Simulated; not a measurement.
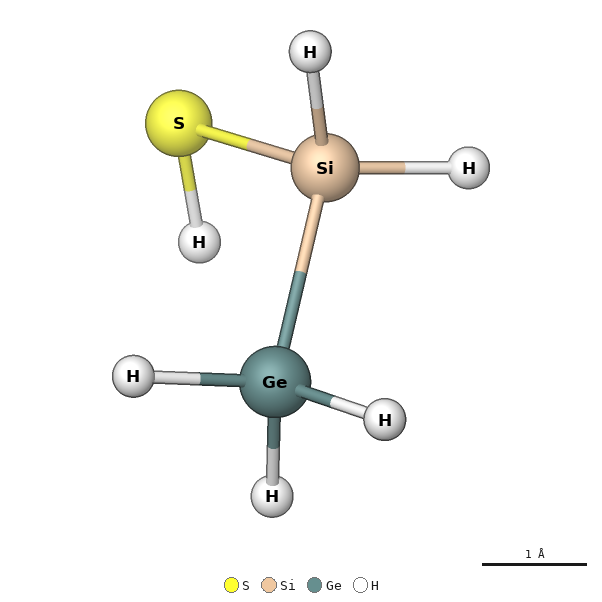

The picture shows the input geometry.

Input file:

```yaml
crystal:
  periodic: [false, false, false]
  atoms:
    - {symbol: S, position_ang: [-2.000962, 1.296366, -0.495739]}
    - {symbol: Si, position_ang: [0.102806, 1.063444, -0.158196]}
    - {symbol: Ge, position_ang: [0.614118, -1.161336, 0.509289]}
    - {symbol: H, position_ang: [-2.084859, 0.290035, -1.382467]}
    - {symbol: H, position_ang: [0.890924, 1.433635, -1.364823]}
    - {symbol: H, position_ang: [0.409347, 2.030747, 0.925948]}
    - {symbol: H, position_ang: [2.130984, -1.366394, 0.667189]}
    - {symbol: H, position_ang: [0.102004, -2.142617, -0.560239]}
    - {symbol: H, position_ang: [-0.075761, -1.490282, 1.841838]}
basis:
  gaussian: {orbitals: def2-SVP}
hamiltonian: {xc: {name: BLYP}}
md: {timestep: 0.5 fs, n_steps: 20, ensemble: nvt_langevin, temperature: 700, initial_velocities: maxwell_boltzmann, friction: 0.01, seed: 8}
```

It was started with:

```sh
dft run in.yaml --threads 2 --pin off --events-out ev --progress --plain --max-ram 4352MiB
```

Result (its end):

```
mean field -75316.88952603 eV, -2767.8446384601 hartree, gradient 1.8e-5 eV, S^2 0.000000; 0 other end points of the search recorded, 0 dependent functions left out
the calculation of the forces begins
reference -75316.88988055 eV, -2767.8446514886 hartree; 34, 34 occupied and 64, 64 virtual orbitals, 1100 factors
md step    19: t =     9.50 fs  T =   352.3 K  F+E_penalty+E_count = -75316.88952603 eV  E_kin = 0.409819 eV  (26 SCF iters)
these checks for a lower state are left out or cut short: starts, cluster_reference, orbital_swaps, neighbouring_geometries, increment
1100 factors; their error is unknown
mean field -75316.86625984 eV, -2767.8437834434 hartree, gradient 1.8e-5 eV, S^2 0.000000; 0 other end points of the search recorded, 0 dependent functions left out
the calculation of the forces begins
reference -75316.86661384 eV, -2767.8437964529 hartree; 34, 34 occupied and 64, 64 virtual orbitals, 1100 factors
1100 factors; their error is unknown
mean field -75316.86625984 eV, -2767.8437834434 hartree, gradient 1.8e-5 eV, S^2 0.000000; 1 other end points of the search recorded, 0 dependent functions left out
the calculation of the forces begins
reference -75316.86661384 eV, -2767.8437964529 hartree; 34, 34 occupied and 64, 64 virtual orbitals, 1100 factors
md step    20: t =    10.00 fs  T =   327.0 K  F+E_penalty+E_count = -75316.86625984 eV  E_kin = 0.380355 eV  (25 SCF iters)
Total energy: -75316.86661384 eV, -2767.8437964529 hartree
Atom 0 at    -2.069523     1.257779    -0.512642 Å, force     0.779054    -0.116607     0.337354 eV/Å
Atom 1 at     0.138248     1.056669    -0.199901 Å, force    -0.716829     0.734839    -0.880360 eV/Å
Atom 2 at     0.611617    -1.126670     0.532531 Å, force     0.417115    -1.797525    -0.536304 eV/Å
Atom 3 at    -1.924605     0.072720    -1.141055 Å, force    -0.460995    -0.356553    -0.377863 eV/Å
Atom 4 at     0.765338     1.393961    -1.578587 Å, force     0.031732    -0.226284     0.841500 eV/Å
Atom 5 at     0.419551     2.015540     0.865471 Å, force     0.378005     0.642555     0.296079 eV/Å
Atom 6 at     2.084531    -1.749030     0.575637 Å, force    -0.344649     0.619040     0.070284 eV/Å
Atom 7 at     0.039623    -1.959509    -0.696542 Å, force    -0.033444     0.118681     0.258292 eV/Å
Atom 8 at    -0.106754    -1.742001     1.774771 Å, force    -0.049989     0.381855    -0.008981 eV/Å
Dipole moment:     0.192131    -0.007092     0.006384 e Å
```

Self-consistency was reached.

Timing: the run behind this (9 atoms in its input) needed 55 s of wall time on 2 threads of Arm Neoverse N1. The host was shared with other jobs. The program was a development build.
